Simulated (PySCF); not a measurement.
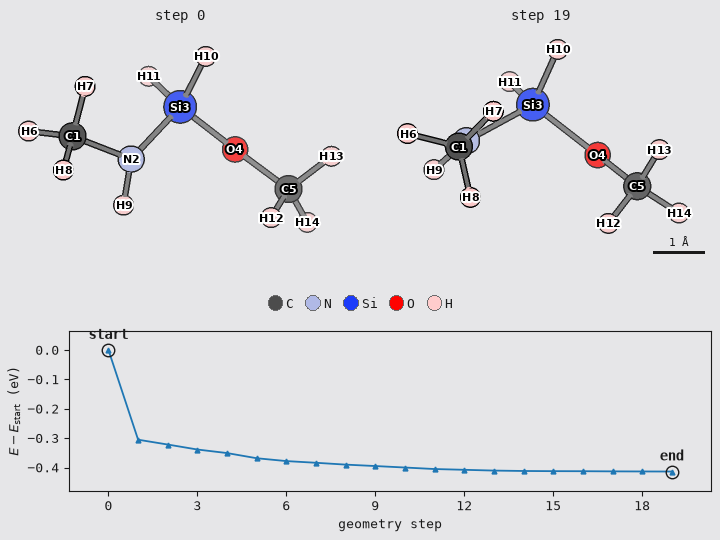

First and last geometry of a relaxation of C$_{2}$H$_{9}$NOSi, with the history of the run. A ball-and-stick model, seen at a tilt.

The start comes from GFN2-xTB. Its atoms were then displaced at random by about 0.01 Å.

The calculation used PySCF 2.14.0, density-fitted response routines, PBE0-D3(BJ)/def2-SVP geometry optimisation, gas phase. 

Question: What do the curves and the structures tell?

Answer: It converged. The largest move after the best rigid fit is that of H9, 1.43 Å. By element the largest moves are H 1.43 Å, N 0.84 Å, C 0.57 Å, Si 0.46 Å, O 0.13 Å. Among the contacts that change: Si3–O4 1.570 → 1.670 Å, C1–H6 1.061 → 1.104 Å, Si3–H10 1.464 → 1.497 Å, C5–H12 1.080 → 1.106 Å. Bond angles that change, for instance: N2–Si3–H11 117.7° → 109.0°, O4–Si3–H10 115.5° → 108.3°, N2–Si3–O4 109.7° → 116.6°. Among other motions, groups turn about O4–C5 by about 20°. After 19 geometry steps the energy has fallen by 0.413 eV.

Run time: the PBE0-D3(BJ)/def2-SVP geometry optimisation behind this (14 atoms in its input) took 1.7 min of wall time on one thread of Arm Neoverse V1, with a peak memory of 0.51 GiB. The host was shared with other jobs.
